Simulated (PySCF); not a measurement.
## Saddle-point search, with input and output: C6H10OSi

- system: C6H10OSi
- method: PBE0-D3(BJ)/def2-SVP saddle search from the GFN2-xTB point and Hessian, gas phase (PySCF 2.14.0)

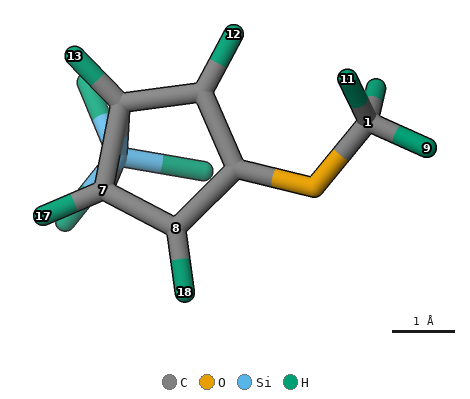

Figure 1. The starting structure (stick view, seen at a tilt; atoms are numbered from 1 in the order of the input). Bond lengths as drawn: C–C 1.39 to 1.45 Å, C–H 1.07 to 1.10 Å, C–O 1.37 to 1.40 Å, C–Si 2.10 to 2.11 Å and H–Si 1.45 to 1.47 Å.

**Input file**
```
{"job": {"xc": "PBE0", "basis": "def2-SVP", "kind": "refine"}, "charge": 0, "multiplicity": 1}
C      2.929000     0.430784     0.002137
O      2.008796    -0.232481    -0.825600
C      0.763174    -0.434898    -0.301887
C      0.264678    -0.043058     0.937824
C     -1.085465    -0.432717     1.014338
Si    -2.214769     0.820941    -0.253201
C     -1.403606    -1.110968    -0.232246
C     -0.234891    -1.098570    -1.012945
H      3.856226     0.494515    -0.565523
H      2.586823     1.441275     0.253170
H      3.108364    -0.125773     0.928692
H      0.790624     0.491826     1.706796
H     -1.629531    -0.561400     1.932565
H     -2.887925     1.538978     0.839771
H     -1.195769     1.631391    -0.895297
H     -3.317217     0.503468    -1.172904
H     -2.212807    -1.807520    -0.356055
H     -0.125707    -1.505795    -1.999633
```

The first line tells a small driver script what to run in PySCF; the rest is the geometry in Å.

Machine: 1 CPU thread, shared host.

Run as:
```bash
OMP_NUM_THREADS=1 python <driver script> task.json out
```

**The program's output**
```
step      E/eV     max force
  0    -16286.43614   1.2694
  1    -16286.53916   0.2584
  2    -16286.53927   0.1395
  3    -16286.54132   0.0428
  4    -16286.54145   0.0352
  5    -16286.54145   0.0220
  6    -16286.54152   0.0068
```

**Trajectory as extended XYZ (Å, eV, eV/Å), 7 frames, from step=0 to step=6**
```
18
Properties=species:S:1:pos:R:3:forces:R:3 step=0 energy=-16286.43614
C     2.9290    0.4308    0.0021   -0.3440  -0.2490  -0.3300
O     2.0088   -0.2325   -0.8256   -0.7800  -0.0190   0.4050
C     0.7632   -0.4349   -0.3019    1.1530  -0.0920  -0.5230
C     0.2647   -0.0431    0.9378    0.0130   0.2040   0.2260
C    -1.0855   -0.4327    1.0143    0.2560  -0.2740  -0.1470
Si   -2.2148    0.8209   -0.2532    0.0780  -0.3120   0.1910
C    -1.4036   -1.1110   -0.2322    0.4530  -0.0970   0.1890
C    -0.2349   -1.0986   -1.0129   -0.0770  -0.0040  -0.1250
H     3.8562    0.4945   -0.5655    0.2980   0.0600  -0.0900
H     2.5868    1.4413    0.2532   -0.0590   0.2780   0.0880
H     3.1084   -0.1258    0.9287    0.0770  -0.1280   0.2700
H     0.7906    0.4918    1.7068    0.2520   0.3430   0.3580
H    -1.6295   -0.5614    1.9326   -0.4280   0.0500   0.4720
H    -2.8879    1.5390    0.8398   -0.3060   0.3530   0.4050
H    -1.1958    1.6314   -0.8953    0.4300   0.3860  -0.2980
H    -3.3172    0.5035   -1.1729   -0.4700  -0.0770  -0.3940
H    -2.2128   -1.8075   -0.3561   -0.5890  -0.2700  -0.1050
H    -0.1257   -1.5058   -1.9996    0.0430  -0.1530  -0.5900
18
Properties=species:S:1:pos:R:3:forces:R:3 step=1 energy=-16286.53916
C     2.9149    0.4343   -0.0066    0.0720   0.0480   0.0500
O     1.9927   -0.2273   -0.8242    0.1040   0.0100   0.0000
C     0.7818   -0.4658   -0.2972   -0.1020   0.0480  -0.0020
C     0.2839   -0.0594    0.9559    0.0940   0.0170   0.0720
C    -1.0621   -0.4775    1.0376   -0.1520   0.0800   0.1930
Si   -2.2093    0.8160   -0.2525    0.0390  -0.0720   0.0170
C    -1.3855   -1.1508   -0.2135   -0.2130  -0.0770  -0.1000
C    -0.2263   -1.1225   -1.0194    0.0280  -0.0700  -0.1000
H     3.8523    0.5203   -0.5734   -0.0420  -0.0130  -0.0010
H     2.5700    1.4503    0.2642   -0.0020  -0.0440  -0.0210
H     3.1146   -0.1259    0.9264   -0.0250   0.0090  -0.0460
H     0.8098    0.5181    1.7156   -0.0330  -0.0220  -0.0400
H    -1.6575   -0.5481    1.9543    0.0860   0.0030  -0.1180
H    -2.9009    1.5777    0.8442    0.0100  -0.0180   0.0100
H    -1.1633    1.6406   -0.9046    0.0240   0.0030  -0.0070
H    -3.3331    0.5203   -1.2069    0.0090  -0.0120   0.0040
H    -2.2508   -1.8069   -0.3595    0.1140   0.0780   0.0220
H    -0.1311   -1.4933   -2.0404   -0.0110   0.0320   0.0670
18
Properties=species:S:1:pos:R:3:forces:R:3 step=2 energy=-16286.53927
C     2.8969    0.4562   -0.0142   -0.0190  -0.0430  -0.0160
O     1.9883   -0.2498   -0.8126   -0.0330   0.0150   0.0040
C     0.7732   -0.4878   -0.2861    0.0910  -0.0100   0.0120
C     0.2812   -0.0875    0.9702   -0.0710   0.0010  -0.0440
C    -1.0755   -0.4856    1.0454    0.0670  -0.0360  -0.1170
Si   -2.1696    0.8207   -0.2522   -0.0300   0.0460  -0.0270
C    -1.3990   -1.1617   -0.2099    0.0470   0.0320   0.0470
C    -0.2358   -1.1439   -1.0114   -0.0060   0.0360   0.0330
H     3.8153    0.5826   -0.6041   -0.0350  -0.0130   0.0280
H     2.5070    1.4537    0.2605    0.0220  -0.0200  -0.0020
H     3.1374   -0.0977    0.9123    0.0010   0.0370  -0.0140
H     0.8062    0.4930    1.7260    0.0050  -0.0060   0.0080
H    -1.6684   -0.5595    1.9567   -0.0350   0.0070   0.0430
H    -2.8692    1.5942    0.8333    0.0130  -0.0130  -0.0140
H    -1.0924    1.6236   -0.8877   -0.0370  -0.0190   0.0210
H    -3.2812    0.5526   -1.2327    0.0240  -0.0070   0.0380
H    -2.2703   -1.8020   -0.3578   -0.0080   0.0000  -0.0130
H    -0.1442   -1.5012   -2.0357    0.0040  -0.0070   0.0140
18
Properties=species:S:1:pos:R:3:forces:R:3 step=3 energy=-16286.54132
C     2.9180    0.4331   -0.0049   -0.0110  -0.0030  -0.0060
O     1.9914   -0.2206   -0.8251   -0.0110   0.0010   0.0010
C     0.7768   -0.4566   -0.2994    0.0320  -0.0070   0.0100
C     0.2819   -0.0545    0.9557   -0.0170   0.0080  -0.0010
C    -1.0671   -0.4713    1.0381    0.0260  -0.0140  -0.0310
Si   -2.2058    0.8113   -0.2505   -0.0060   0.0080  -0.0050
C    -1.3888   -1.1507   -0.2142    0.0120   0.0070   0.0150
C    -0.2286   -1.1209   -1.0200   -0.0030   0.0070  -0.0040
H     3.8533    0.5121   -0.5739    0.0010   0.0020   0.0000
H     2.5783    1.4490    0.2669    0.0010  -0.0020  -0.0010
H     3.1104   -0.1331    0.9243    0.0020   0.0020   0.0000
H     0.8048    0.5294    1.7111   -0.0070  -0.0090  -0.0090
H    -1.6543   -0.5512    1.9537   -0.0180   0.0070   0.0140
H    -2.9033    1.5692    0.8457    0.0060  -0.0040  -0.0030
H    -1.1586    1.6370   -0.9021   -0.0020  -0.0020   0.0050
H    -3.3267    0.5141   -1.2085    0.0070  -0.0050   0.0090
H    -2.2477   -1.8091   -0.3559   -0.0110   0.0020  -0.0070
H    -0.1340   -1.4873   -2.0408   -0.0020   0.0020   0.0120
18
Properties=species:S:1:pos:R:3:forces:R:3 step=4 energy=-16286.54145
C     2.9119    0.4408   -0.0079   -0.0010  -0.0040   0.0010
O     1.9929   -0.2335   -0.8192    0.0060   0.0000  -0.0010
C     0.7784   -0.4685   -0.2943   -0.0180   0.0010  -0.0090
C     0.2812   -0.0664    0.9603    0.0130  -0.0040  -0.0020
C    -1.0682   -0.4787    1.0390   -0.0270   0.0050   0.0220
Si   -2.1969    0.8143   -0.2522    0.0030  -0.0080   0.0120
C    -1.3918   -1.1505   -0.2160   -0.0010  -0.0080  -0.0040
C    -0.2289   -1.1251   -1.0187   -0.0010  -0.0070   0.0040
H     3.8455    0.5244   -0.5784    0.0110   0.0010  -0.0060
H     2.5601    1.4554    0.2518   -0.0050   0.0100   0.0010
H     3.1126   -0.1106    0.9280    0.0020  -0.0070   0.0060
H     0.8049    0.5114    1.7189    0.0030   0.0070   0.0050
H    -1.6623   -0.5512    1.9520    0.0140   0.0020  -0.0160
H    -2.8850    1.5769    0.8461   -0.0020  -0.0020   0.0010
H    -1.1438    1.6334   -0.9016    0.0010   0.0010  -0.0050
H    -3.3220    0.5217   -1.2051   -0.0030   0.0050  -0.0080
H    -2.2544   -1.8034   -0.3632    0.0040   0.0060   0.0020
H    -0.1343   -1.4905   -2.0394    0.0010   0.0020  -0.0040
18
Properties=species:S:1:pos:R:3:forces:R:3 step=5 energy=-16286.54145
C     2.9101    0.4422   -0.0099   -0.0010   0.0010   0.0010
O     1.9934   -0.2391   -0.8182   -0.0010   0.0010  -0.0020
C     0.7781   -0.4720   -0.2936    0.0030  -0.0020   0.0050
C     0.2825   -0.0692    0.9612   -0.0100   0.0040   0.0040
C    -1.0687   -0.4781    1.0400    0.0200  -0.0060  -0.0070
Si   -2.1940    0.8152   -0.2504   -0.0040  -0.0030  -0.0170
C    -1.3924   -1.1519   -0.2142   -0.0140   0.0040   0.0030
C    -0.2303   -1.1283   -1.0172    0.0070   0.0040  -0.0070
H     3.8435    0.5275   -0.5810    0.0020  -0.0010  -0.0020
H     2.5538    1.4567    0.2455    0.0010  -0.0010   0.0010
H     3.1135   -0.1047    0.9284   -0.0010  -0.0020   0.0000
H     0.8067    0.5097    1.7191   -0.0010  -0.0030  -0.0040
H    -1.6607   -0.5513    1.9534   -0.0070   0.0020   0.0060
H    -2.8930    1.5691    0.8466    0.0000   0.0050   0.0010
H    -1.1379    1.6370   -0.8922    0.0010   0.0020   0.0050
H    -3.3101    0.5306   -1.2176    0.0020  -0.0040   0.0090
H    -2.2578   -1.8010   -0.3616    0.0040   0.0000   0.0010
H    -0.1365   -1.4924   -2.0386   -0.0010   0.0000   0.0030
18
Properties=species:S:1:pos:R:3:forces:R:3 step=6 energy=-16286.54152
C     2.9141    0.4379   -0.0069    0.0020   0.0010   0.0000
O     1.9927   -0.2296   -0.8212   -0.0020  -0.0020  -0.0020
C     0.7781   -0.4649   -0.2961    0.0000   0.0000   0.0000
C     0.2819   -0.0624    0.9588   -0.0030   0.0010   0.0020
C    -1.0675   -0.4758    1.0391    0.0040  -0.0020   0.0020
Si   -2.2000    0.8128   -0.2518   -0.0010  -0.0030  -0.0060
C    -1.3908   -1.1503   -0.2148   -0.0060   0.0010   0.0010
C    -0.2290   -1.1239   -1.0187    0.0030   0.0000  -0.0030
H     3.8480    0.5219   -0.5774    0.0000   0.0000   0.0000
H     2.5652    1.4523    0.2584    0.0000   0.0000   0.0000
H     3.1136   -0.1196    0.9260    0.0000  -0.0010   0.0010
H     0.8053    0.5179    1.7161    0.0000  -0.0010  -0.0010
H    -1.6593   -0.5494    1.9529    0.0000   0.0020  -0.0010
H    -2.8925    1.5712    0.8464   -0.0010   0.0010   0.0010
H    -1.1494    1.6347   -0.9023    0.0010   0.0020   0.0030
H    -3.3227    0.5201   -1.2084    0.0010  -0.0010   0.0020
H    -2.2530   -1.8039   -0.3604    0.0020   0.0010   0.0010
H    -0.1348   -1.4891   -2.0397   -0.0010   0.0000   0.0010
```

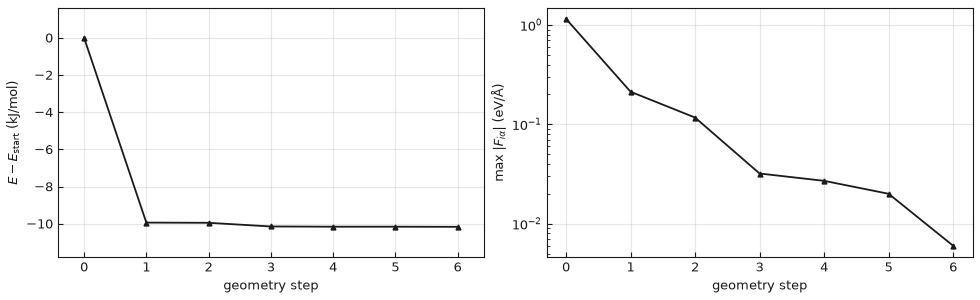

Figure 2. Progress of the saddle-point search, step by step (steps are counted from 0).

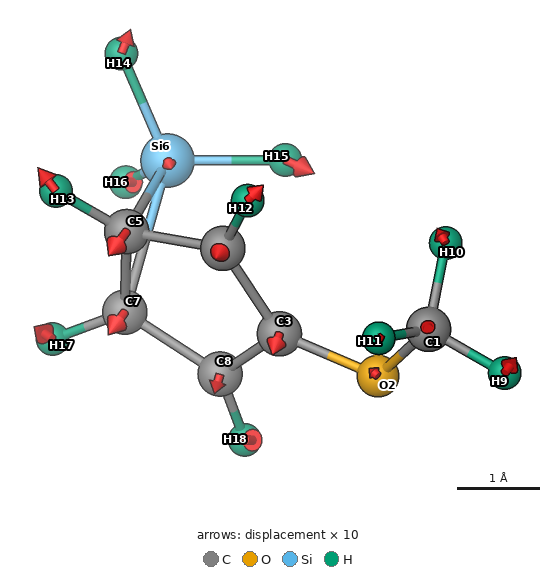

Figure 3. The starting structure with the displacements as red arrows, magnified 10 times (ball-and-stick view, seen at a tilt). The two geometries are laid on each other by the best rigid fit. Over 6 geometry steps the energy falls by 10.2 kJ/mol. The largest force component goes from 1.2 to 0.006 eV/Å. The largest move after the best rigid fit is that of C5, 0.053 Å. By element the largest moves are C 0.053 Å, H 0.047 Å, O 0.017 Å, Si 0.017 Å. Among the contacts that change: C5–Si6 2.110 → 2.147 Å, Si6–H14 1.471 → 1.504 Å, Si6–H15 1.452 → 1.484 Å, Si6–C7 2.095 → 2.124 Å. Among the angles that change: Si6–C5–H13 108.3° → 104.9°, Si6–C7–H17 107.7° → 104.5°. (Atoms are counted from 1 in the order of the input.)

**Summary**

| quantity | value |
| --- | --- |
| outcome | converged |
| total energy | −598.519366 hartree |
| wall time | 2.2 min |
| peak memory | 0.66 GiB |

Hardware used: one thread of Intel Xeon Platinum 8488C. The machine was shared with other jobs.
